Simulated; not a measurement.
# Si on Al(100): change of the work function, part 2 of 4

Aim: the work function of Al(100) at several coverages of Si (hollow site), and the dipole that each adsorbate carries.

Plane-wave DFT, PBE, built-in PAW.

So far, work function, upper face (eV): step 2 (the clean slab) 4.29.

### 3. Adsorbate added, k-mesh 4×4×1, coverage 0.111 ML

System of this step: Si/Al(100). The cell holds 37 atoms: 36 Al and 1 Si. Cell: a = 8.591 Å, b = 8.591 Å, c = 25.355 Å, α = 90.0°, β = 90.0°, γ = 90.0°. Vacuum lies along c.

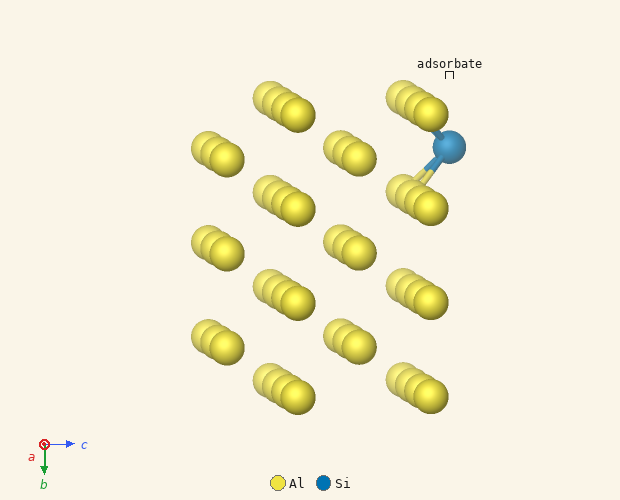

The cell of this step (aluminium yellow, silicon blue). Bonds to atoms that aren't drawn are left out. Some periodic images of atoms are drawn too.

The clean slab as it ended is repeated in the plane and the adsorbate is set on one face; the cell's size fixes the coverage, and the k-mesh shrinks with it to keep the sampling density about even. Adsorbate and upper layers relax, since the dipole depends on the height.

File input.yaml:

```yaml
crystal:
  lattice:
    - [8.5913473914, 0.0, 0.0]
    - [0.0, 8.5913473914, 0.0]
    - [0.0, 0.0, 25.3545757564]
  atoms:
    - { symbol: Al, position: [0.1666666667, 0.1666666667, 0.3549655134] }
    - { symbol: Al, position: [0.0, 0.0, 0.4348327539] }
    - { symbol: Al, position: [0.1666666667, 0.1666666667, 0.5140820504] }
    - { symbol: Al, position: [0.0, 0.0, 0.5949967492] }
    - { symbol: Al, position: [0.1666666667, 0.5, 0.3549655134] }
    - { symbol: Al, position: [0.0, 0.3333333333, 0.4348327539] }
    - { symbol: Al, position: [0.1666666667, 0.5, 0.5140820504] }
    - { symbol: Al, position: [0.0, 0.3333333333, 0.5949967492] }
    - { symbol: Al, position: [0.1666666667, 0.8333333333, 0.3549655134] }
    - { symbol: Al, position: [0.0, 0.6666666667, 0.4348327539] }
    - { symbol: Al, position: [0.1666666667, 0.8333333333, 0.5140820504] }
    - { symbol: Al, position: [0.0, 0.6666666667, 0.5949967492] }
    - { symbol: Al, position: [0.5, 0.1666666667, 0.3549655134] }
    - { symbol: Al, position: [0.3333333333, 0.0, 0.4348327539] }
    - { symbol: Al, position: [0.5, 0.1666666667, 0.5140820504] }
    - { symbol: Al, position: [0.3333333333, 0.0, 0.5949967492] }
    - { symbol: Al, position: [0.5, 0.5, 0.3549655134] }
    - { symbol: Al, position: [0.3333333333, 0.3333333333, 0.4348327539] }
    - { symbol: Al, position: [0.5, 0.5, 0.5140820504] }
    - { symbol: Al, position: [0.3333333333, 0.3333333333, 0.5949967492] }
    - { symbol: Al, position: [0.5, 0.8333333333, 0.3549655134] }
    - { symbol: Al, position: [0.3333333333, 0.6666666667, 0.4348327539] }
    - { symbol: Al, position: [0.5, 0.8333333333, 0.5140820504] }
    - { symbol: Al, position: [0.3333333333, 0.6666666667, 0.5949967492] }
    - { symbol: Al, position: [0.8333333333, 0.1666666667, 0.3549655134] }
    - { symbol: Al, position: [0.6666666667, 0.0, 0.4348327539] }
    - { symbol: Al, position: [0.8333333333, 0.1666666667, 0.5140820504] }
    - { symbol: Al, position: [0.6666666667, 0.0, 0.5949967492] }
    - { symbol: Al, position: [0.8333333333, 0.5, 0.3549655134] }
    - { symbol: Al, position: [0.6666666667, 0.3333333333, 0.4348327539] }
    - { symbol: Al, position: [0.8333333333, 0.5, 0.5140820504] }
    - { symbol: Al, position: [0.6666666667, 0.3333333333, 0.5949967492] }
    - { symbol: Al, position: [0.8333333333, 0.8333333333, 0.3549655134] }
    - { symbol: Al, position: [0.6666666667, 0.6666666667, 0.4348327539] }
    - { symbol: Al, position: [0.8333333333, 0.8333333333, 0.5140820504] }
    - { symbol: Al, position: [0.6666666667, 0.6666666667, 0.5949967492] }
    - { symbol: Si, position: [0.1666666667, 0.1666666667, 0.6450344866] }
kpoints:
  mp_grid: { grid: [4, 4, 1] }
hamiltonian:
  xc: pbe
scf:
  occupations: { method: fermi_dirac, width: 0.1 }
  convergence: { dr2_threshold: 1.0e-08 }
efield:
  axis: 3
  dipole_correction: true
  ramp_position: 0.97
  ramp_width: 0.06
relax:
  f_tol: 0.02
  max_steps: 60
  constraints:
    - { sites: [0, 1, 4, 5, 8, 9, 12, 13, 16, 17, 20, 21, 24, 25, 28, 29, 32, 33] }
output:
  write_potential: true
  write_density: true
  volumetric_format: npy
```

On the command line:

```bash
dft run input.yaml --threads 2 --pin off --max-ram 4096MiB --backend cpu --events-out ev --progress --plain --runs-dir out
```

Numbers of over 12 decimals in the logs are rounded to 6 here.

Log:

```text
[...]
Crystal: 37 atoms, lattice volume = 1871.453 Å³
Basis set: ecut = 420 eV, 36613 PW (Γ), exchange–correlation on 120×120×360 points (8 copies of the dense FFT grid, shifted against one another)
Bands: 93, of which v1, the nominal top of the filled ones, is band 56 counted from 1 (55 counted from 0)
Symmetry: 8 space group operations
[...]
k-points: 6 of 16
[...]
SCF iter   1: F=—  HF=-19976.820154 eV  |F-HF|=—  |Δ(HF+E_count)|=         —  Δρ=1.78e-3  dr2=1.25e0  ethr=1.77e-3  p=-0.136 e·Å  D=-1.32e-2 V/Å  ΔV_dip=0.33 eV  dr2_dipole=3.58e-1  V_vac-E_F(+/−)=4.51/4.17 eV  ⟨swp⟩=10.3  Hψ=3380  notcnv=0  defer=6
[...]
SCF iter   8: F=-19976.758351 eV  HF=-19976.758351 eV  |F-HF|=2.35e-8  |Δ(HF+E_count)|=   7.48e-8  Δρ=3.12e-7  dr2=4.80e-9  ethr=8.93e-12  p=-0.051 e·Å  D=-4.92e-3 V/Å  ΔV_dip=0.12 eV  dr2_dipole=1.51e-10  V_vac-E_F(+/−)=4.49/4.36 eV  ⟨swp⟩=10.8  Hψ=3931  notcnv=0
SCF 1 converged in 8 iterations: F = -19976.758351 eV  dr2 = 4.80e-9
[...]
relax step   1: F+E_penalty+E_count = -19976.75835080 eV  Δ(F+E_penalty+E_count) = +0.000e0 eV  max|allowed force component| = 2.229e0 eV/Å  Δτ_max = 0.0000 Å  (8 SCF iters, accepted)
[...]
SCF iter   8: F=-19977.083983 eV  HF=-19977.083983 eV  |F-HF|=1.31e-8  |Δ(HF+E_count)|=   7.06e-8  Δρ=1.97e-7  dr2=1.54e-9  ethr=8.93e-12  p=-0.067 e·Å  D=-6.49e-3 V/Å  ΔV_dip=0.16 eV  dr2_dipole=8.63e-12  V_vac-E_F(+/−)=4.52/4.35 eV  ⟨swp⟩=11.2  Hψ=3835  notcnv=0
SCF 2 converged in 8 iterations: F = -19977.083983 eV  dr2 = 1.54e-9
[...]
relax step   2: F+E_penalty+E_count = -19977.08398317 eV  Δ(F+E_penalty+E_count) = -3.256e-1 eV  max|allowed force component| = 9.471e-1 eV/Å  Δτ_max = 0.1617 Å  (8 SCF iters, accepted)
SCF iter   1: F=—  HF=-19977.177037 eV  |F-HF|=—  |Δ(HF+E_count)|=         —  Δρ=9.07e-4  dr2=5.04e-2  ethr=8.16e-4  p=-0.067 e·Å  D=-6.49e-3 V/Å  ΔV_dip=0.16 eV  dr2_dipole=2.93e-3  V_vac-E_F(+/−)=4.52/4.35 eV  ⟨swp⟩=3.5  Hψ=1354  notcnv=0  defer=18
[...]
SCF iter   8: F=-19977.168452 eV  HF=-19977.168452 eV  |F-HF|=1.23e-8  |Δ(HF+E_count)|=   5.73e-8  Δρ=2.24e-7  dr2=2.05e-9  ethr=8.93e-12  p=-0.084 e·Å  D=-8.14e-3 V/Å  ΔV_dip=0.21 eV  dr2_dipole=7.53e-13  V_vac-E_F(+/−)=4.56/4.36 eV  ⟨swp⟩=10.5  Hψ=3705  notcnv=0
SCF 3 converged in 8 iterations: F = -19977.168452 eV  dr2 = 2.05e-9
[...]
relax step   3: F+E_penalty+E_count = -19977.16845174 eV  Δ(F+E_penalty+E_count) = -8.447e-2 eV  max|allowed force component| = 1.239e-1 eV/Å  Δτ_max = 0.1677 Å  (8 SCF iters, accepted)
[...]
relax step   4: F+E_penalty+E_count = -19977.17687748 eV  Δ(F+E_penalty+E_count) = -8.426e-3 eV  max|allowed force component| = 8.430e-2 eV/Å  Δτ_max = 0.0720 Å  (7 SCF iters, accepted)
SCF iter   1: F=—  HF=-19977.178114 eV  |F-HF|=—  |Δ(HF+E_count)|=         —  Δρ=2.16e-4  dr2=3.84e-3  ethr=2.05e-5  p=-0.096 e·Å  D=-9.29e-3 V/Å  ΔV_dip=0.24 eV  dr2_dipole=1.91e-4  V_vac-E_F(+/−)=4.59/4.36 eV  ⟨swp⟩=2.0  Hψ=1221  notcnv=0  defer=24
[...]
SCF iter   6: F=-19977.179253 eV  HF=-19977.179253 eV  |F-HF|=1.59e-8  |Δ(HF+E_count)|=   9.85e-8  Δρ=2.63e-7  dr2=3.90e-9  ethr=8.93e-12  p=-0.095 e·Å  D=-9.14e-3 V/Å  ΔV_dip=0.23 eV  dr2_dipole=2.19e-10  V_vac-E_F(+/−)=4.59/4.36 eV  ⟨swp⟩=10.8  Hψ=3783  notcnv=0
SCF 5 converged in 6 iterations: F = -19977.179253 eV  dr2 = 3.90e-9
[...]
relax step   5: F+E_penalty+E_count = -19977.17925253 eV  Δ(F+E_penalty+E_count) = -2.375e-3 eV  max|allowed force component| = 1.331e-2 eV/Å  Δτ_max = 0.0190 Å  (6 SCF iters, accepted)
NSCF: frozen V_eff on 6 k-points
the band table was solved once a step of the walk had ended and its energy, with any forces and stress, was formed, with the checks that follow a solve (3834 applications of the Hamiltonian). They found nothing against the state; the energy, forces and stress were not computed again (output.eigenvalues in the input reference)
SCF converged after 6 iterations
Free energy (F): -19977.179253 eV
[...]
Internal energy: -19976.659920 eV  (E = F + TS)
E sigma→0 (E₀):  -19976.919586 eV
Entropy (-TS):   -0.519332 eV (-14.036 meV/atom)
Fermi energy:    -0.371473 eV
Dipole field:    D = -0.009149 V/Å  (p = -0.094620 e·Å, saw-weighted, corrected)
Work function:   Φ+ = 4.5911 eV   Φ− = 4.3591 eV
[...]
--- Forces (eV/Å), atoms counted from 1 ---
  atom   1  Al    -0.00000000     0.00000000    -0.09140494
  atom   2  Al    -0.04068733    -0.04068733     0.09901677
  atom   3  Al    -0.00000000     0.00000000    -0.00256054
  atom   4  Al     0.00221057     0.00221057     0.00726834
  atom   5  Al     0.00000000     0.01826514    -0.10019430
  atom   6  Al    -0.04068733     0.04068733     0.09901677
  atom   7  Al     0.00000000    -0.00174851    -0.00082247
  atom   8  Al     0.00221057    -0.00221057     0.00726834
  atom   9  Al     0.00000000    -0.01826514    -0.10019430
  atom  10  Al     0.06787683     0.00000000     0.06791029
  atom  11  Al     0.00000000     0.00174851    -0.00082247
  atom  12  Al     0.00251467     0.00000000    -0.00335322
  atom  13  Al     0.01826514     0.00000000    -0.10019430
  atom  14  Al     0.04068733    -0.04068733     0.09901677
  atom  15  Al    -0.00174851     0.00000000    -0.00082247
  atom  16  Al    -0.00221057     0.00221057     0.00726834
  atom  17  Al    -0.03521649    -0.03521649    -0.06810389
  atom  18  Al     0.04068733     0.04068733     0.09901677
  atom  19  Al     0.00095597     0.00095597     0.00096833
  atom  20  Al    -0.00221057    -0.00221057     0.00726834
  atom  21  Al    -0.03521649     0.03521649    -0.06810389
  atom  22  Al    -0.06787683     0.00000000     0.06791029
  atom  23  Al     0.00095597    -0.00095597     0.00096833
  atom  24  Al    -0.00251467     0.00000000    -0.00335322
  atom  25  Al    -0.01826514     0.00000000    -0.10019430
  atom  26  Al     0.00000000     0.06787683     0.06791029
  atom  27  Al     0.00174851     0.00000000    -0.00082247
  atom  28  Al     0.00000000     0.00251467    -0.00335322
  atom  29  Al     0.03521649    -0.03521649    -0.06810389
  atom  30  Al     0.00000000    -0.06787683     0.06791029
  atom  31  Al    -0.00095597     0.00095597     0.00096833
  atom  32  Al     0.00000000    -0.00251467    -0.00335322
  atom  33  Al     0.03521649     0.03521649    -0.06810389
  atom  34  Al     0.00000000     0.00000000     0.09526034
  atom  35  Al    -0.00095597    -0.00095597     0.00096833
  atom  36  Al     0.00000000     0.00000000     0.00125471
  atom  37  Si     0.00000000     0.00000000    -0.01331059
  max |Σ_I F_I| component: 1.68e-6 eV/Å
--- Band table (eV; the first three rows and the last of 6) ---
  k-point 0: bands = [... 52 lower, -0.6058, -0.5945, -0.5748, -0.5748, -0.4282, -0.4214, -0.4150, -0.3704, ... 33 higher]
  k-point 1: bands = [... 52 lower, -0.8888, -0.6980, -0.5756, -0.2807, -0.0605, 0.0071, 0.0209, 0.1102, ... 33 higher]
  k-point 2: bands = [... 52 lower, -1.2681, -0.7247, -0.5913, -0.4380, -0.0443, -0.0205, -0.0166, 0.4626, ... 33 higher]
  k-point 5: bands = [... 52 lower, -0.7084, -0.3945, -0.0903, 0.0083, 0.0729, 0.0921, 0.1410, 0.1410, ... 33 higher]
--- Relaxed structure (5 steps of the walk, 5 accepted, 0 SCFs on fresh bases) ---
  F+E_penalty+E_count = -19977.17925253 eV   max|allowed force component| = 1.331e-2 eV/Å
  atoms:
    - { symbol: Al, position: [0.166667, 0.166667, 0.3549655134] }
    - { symbol: Al, position: [1.6666659794015235e-11, 1.6666659794015235e-11, 0.4348327539] }
    - { symbol: Al, position: [0.166667, 0.166667, 0.516329] }
    - { symbol: Al, position: [-0.0019404, -0.0019404, 0.597530] }
    - { symbol: Al, position: [0.166667, 0.500000, 0.3549655134] }
    - { symbol: Al, position: [1.6666659794015235e-11, 0.333333, 0.4348327539] }
    - { symbol: Al, position: [0.166667, 0.497455, 0.516157] }
    - { symbol: Al, position: [-0.0019404, 0.335274, 0.597530] }
    - { symbol: Al, position: [0.166667, 0.833333, 0.3549655134] }
    - { symbol: Al, position: [1.6666659794015235e-11, 0.666667, 0.4348327539] }
    - { symbol: Al, position: [0.166667, 0.835878, 0.516157] }
    - { symbol: Al, position: [-0.000946146, 0.666667, 0.595525] }
    - { symbol: Al, position: [0.500000, 0.166667, 0.3549655134] }
    - { symbol: Al, position: [0.333333, 1.6666659794015235e-11, 0.4348327539] }
    - { symbol: Al, position: [0.497455, 0.166667, 0.516157] }
    - { symbol: Al, position: [0.335274, -0.0019404, 0.597530] }
    - { symbol: Al, position: [0.500000, 0.500000, 0.3549655134] }
    - { symbol: Al, position: [0.333333, 0.333333, 0.4348327539] }
    - { symbol: Al, position: [0.500254, 0.500254, 0.513977] }
    - { symbol: Al, position: [0.335274, 0.335274, 0.597530] }
    - { symbol: Al, position: [0.500000, 0.833333, 0.3549655134] }
    - { symbol: Al, position: [0.333333, 0.666667, 0.4348327539] }
    - { symbol: Al, position: [0.500254, 0.833079, 0.513977] }
    - { symbol: Al, position: [0.334279, 0.666667, 0.595525] }
    - { symbol: Al, position: [0.833333, 0.166667, 0.3549655134] }
    - { symbol: Al, position: [0.666667, 1.6666659794015235e-11, 0.4348327539] }
    - { symbol: Al, position: [0.835878, 0.166667, 0.516157] }
    - { symbol: Al, position: [0.666667, -0.000946146, 0.595525] }
    - { symbol: Al, position: [0.833333, 0.500000, 0.3549655134] }
    - { symbol: Al, position: [0.666667, 0.333333, 0.4348327539] }
    - { symbol: Al, position: [0.833079, 0.500254, 0.513977] }
    - { symbol: Al, position: [0.666667, 0.334279, 0.595525] }
    - { symbol: Al, position: [0.833333, 0.833333, 0.3549655134] }
    - { symbol: Al, position: [0.666667, 0.666667, 0.4348327539] }
    - { symbol: Al, position: [0.833079, 0.833079, 0.513977] }
    - { symbol: Al, position: [0.666667, 0.666667, 0.594473] }
    - { symbol: Si, position: [0.166667, 0.166667, 0.660547] }
```

It took 7.1 min on 2 threads of Arm Neoverse N1, shared host; peak memory 2.3 GiB; 14 min of CPU time.

The steps of the relaxation:

```tsv
step	energy less that of the first step (eV)	largest force component (eV/Å)
1	0.0000	2.2286
2	-0.3256	0.9471
3	-0.4101	0.1239
4	-0.4185	0.0843
5	-0.4209	0.0133
```

Forces are held to the 8 operations that the run works with; a distortion that breaks them can't arise in this run.

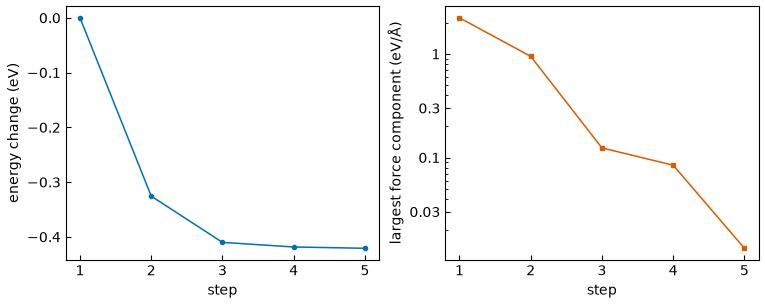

Energy and largest force along the relaxation.

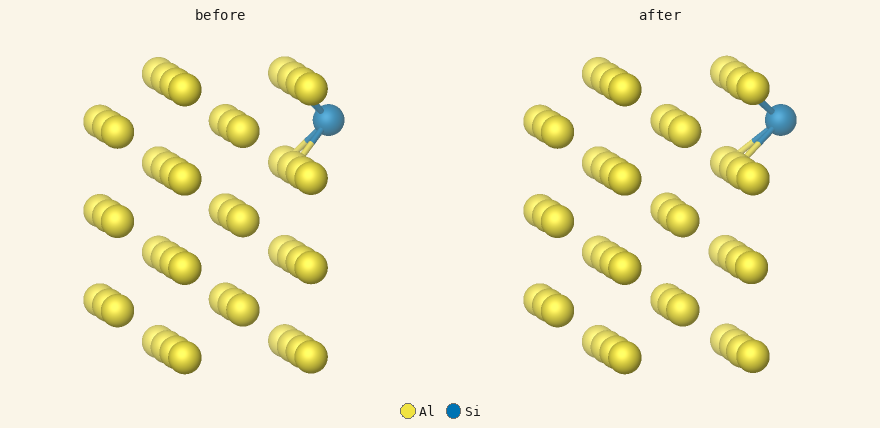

Before and after, at one scale. Bonds to atoms that aren't drawn are left out.

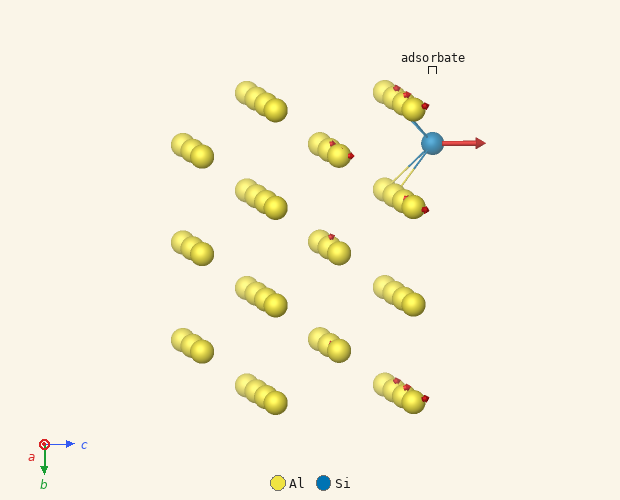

Displacements in the relaxation, exaggerated; the longest in the cell stands for 0.39 Å. Bonds to atoms that aren't drawn are left out. Some periodic images of atoms are drawn too.

The atoms that moved most (Å):

```tsv
atom	dx	dy	dz	length
Si37	0.000	0.000	0.393	0.393
Al4	-0.017	-0.017	0.064	0.068
Al16	0.017	-0.017	0.064	0.068
Al8	-0.017	0.017	0.064	0.068
Al20	0.017	0.017	0.064	0.068
Al27	0.022	0.000	0.053	0.057
Al11	0.000	0.022	0.053	0.057
Al7	0.000	-0.022	0.053	0.057
```

The relaxed structure:

```
Al Si
1.0
     8.59135    0.00000    0.00000
     0.00000    8.59135    0.00000
     0.00000    0.00000   25.35458
Al Si
36 1
Direct
  0.16667 0.16667 0.35497
  0.00000 0.00000 0.43483
  0.16667 0.16667 0.51633
  0.99806 0.99806 0.59753
  0.16667 0.50000 0.35497
  0.00000 0.33333 0.43483
  0.16667 0.49746 0.51616
  0.99806 0.33527 0.59753
  0.16667 0.83333 0.35497
  0.00000 0.66667 0.43483
  0.16667 0.83588 0.51616
  0.99905 0.66667 0.59553
  0.50000 0.16667 0.35497
  0.33333 0.00000 0.43483
  0.49746 0.16667 0.51616
  0.33527 0.99806 0.59753
  0.50000 0.50000 0.35497
  0.33333 0.33333 0.43483
  0.50025 0.50025 0.51398
  0.33527 0.33527 0.59753
  0.50000 0.83333 0.35497
  0.33333 0.66667 0.43483
  0.50025 0.83308 0.51398
  0.33428 0.66667 0.59553
  0.83333 0.16667 0.35497
  0.66667 0.00000 0.43483
  0.83588 0.16667 0.51616
  0.66667 0.99905 0.59553
  0.83333 0.50000 0.35497
  0.66667 0.33333 0.43483
  0.83308 0.50025 0.51398
  0.66667 0.33428 0.59553
  0.83333 0.83333 0.35497
  0.66667 0.66667 0.43483
  0.83308 0.83308 0.51398
  0.66667 0.66667 0.59447
  0.16667 0.16667 0.66055
```

This step gave:

```
energy at zero smearing        : -19976.9196 eV
work function, upper face      : 4.591 eV
work function, lower face      : 4.359 eV
dipole along the normal        : -0.09462 e·Å
step between the vacuum levels : 0.2320 eV
```

Running mean over 2.025 Å of the planar mean; the ramp of the sawtooth is left out. Electron's electrostatic potential energy less the Fermi level against z:

```tsv
z (Å)	electron's electrostatic potential energy less the Fermi level (eV)
4	4.36
6	4.29
8	-0.468
10	-4.52
12	-4.47
14	-4.40
16	-1.82
18	4.02
20	4.59
22	4.59
```

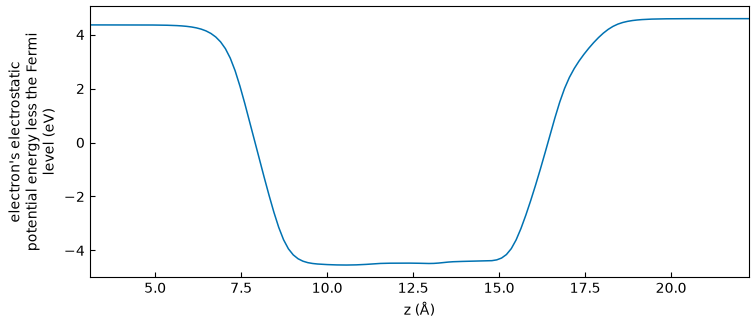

Electron's electrostatic potential energy less the Fermi level against z.

The relaxation took 5 steps and lowered the energy by 0.42 eV; the largest force on the free atoms ends at 0.013 eV/Å.

The covered face has 4.59 eV, +0.30 eV against the clean one; the bare back face has moved by +0.06 eV, a measure of how thin the slab is.

(Part 2 of 4 ends here.)

[Logs are printed without paths, hosts, clocks, repeated set-up lines and the standing remarks that a program may print on its own settings, such as how far it seeks lower states.]

[Hosts, paths, dates, database ids (printed as entryN), source tags and the programs' standing remarks are cut or masked in the printed files.]

[Maps of the electrostatic potential energy from the program leave out the sawtooth potential of an applied field or a dipole correction, so their vacuum need not be flat; planar profiles and work functions include it.]
